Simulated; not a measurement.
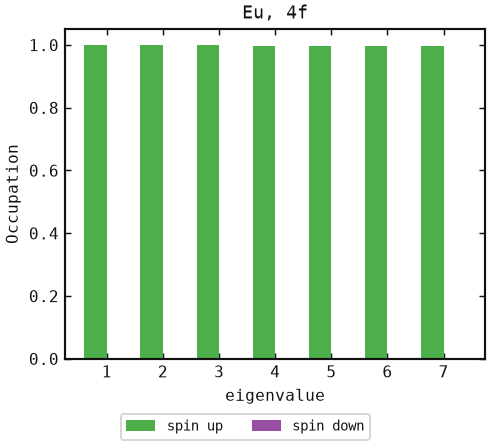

Source: calculation with the program.

Eigenvalues of the local occupation matrix of the f shell (Löwdin-orthogonalised atomic projectors).

This input was run:

```
crystal:
  lattice:
    - [4.1275682004, 0.0, 0.0]
    - [-2.0637841002, 3.5745789174, 0.0]
    - [0.0, 0.0, 13.2804780558]
  atoms:
    - { symbol: Eu, position: [0.0, 0.0, 0.0], spin: 7.0 }
    - { symbol: Eu, position: [0.0, 0.0, 0.5], spin: 7.0 }
    - { symbol: Eu, position: [0.3333333333, 0.6666666667, 0.25], spin: 7.0 }
    - { symbol: Eu, position: [0.6666666667, 0.3333333333, 0.75], spin: 7.0 }
basis:
  ecutwfc: 600
  ecutrho_ratio: 5
kpoints:
  mp_grid: { grid: [6, 6, 2] }
hamiltonian:
  xc: pbe
  hubbard: { sites: [{ species: Eu, l: f, u_eff: 6.0 }] }
scf:
  occupations: { method: gaussian, width: 0.05 }
  lower_state_search: "off"
output:
  forces: true
  stress: true
  eigenvalues: true
  populations: true
  hubbard: { sites: [{ species: Eu, l: f }] }
magnetization:
  spin_polarized: true
checkpoint:
  read: start.run
  write: ck
  compress: false
  write_wavefunctions: false
  write_every: 100000
```

Question: How many states of the shell are filled, counting eigenvalues over 0.6?

Answer: Counting eigenvalues over 0.6 as filled, Eu has 7 filled f states (f⁷), 7 up and 0 down; the eigenvalues sum to 7.0.

The k mesh is coarse for this system. Spin-orbit coupling is left out, which matters for Eu. Open shells can settle in several states, and this one need not be the lowest.

The PBE+U single point behind this (4 atoms in its input) needed 14 s of wall time on 4 threads (processor not recorded). The program was a development build.
